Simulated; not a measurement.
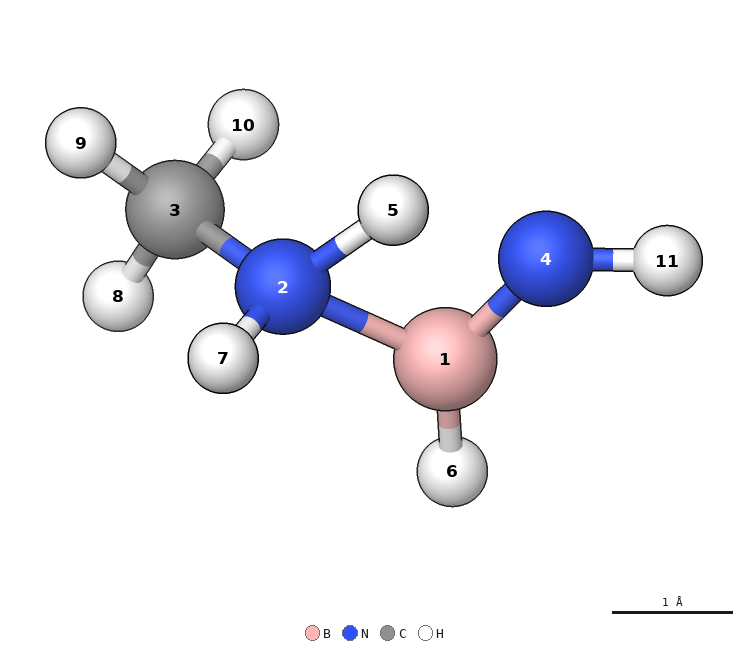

(Drawn from a calculation with the program.)

The view is orthographic, and the bar gives the scale. Geometry: start.

Give an XYZ file in the frame of the picture: x to the right, y up, z towards the viewer, origin at the mean of the atomic positions.

```xyz
11
CH7BN2
B    0.97  -0.74  -0.07
N   -0.39  -0.13   0.45
C   -1.30   0.51  -0.49
N    1.81   0.10   0.58
H    0.53   0.51   0.95
H    1.03  -1.68  -0.83
H   -0.89  -0.73   1.10
H   -1.77  -0.21  -1.17
H   -2.09   1.07   0.03
H   -0.72   1.22  -1.11
H    2.83   0.09   0.56
```

The PBE0-D4/def2-SVP run behind this (11 atoms in its input) needed 43 s (wall time) on 4 threads of Arm Neoverse V1. The host was shared, and the program was a development build.
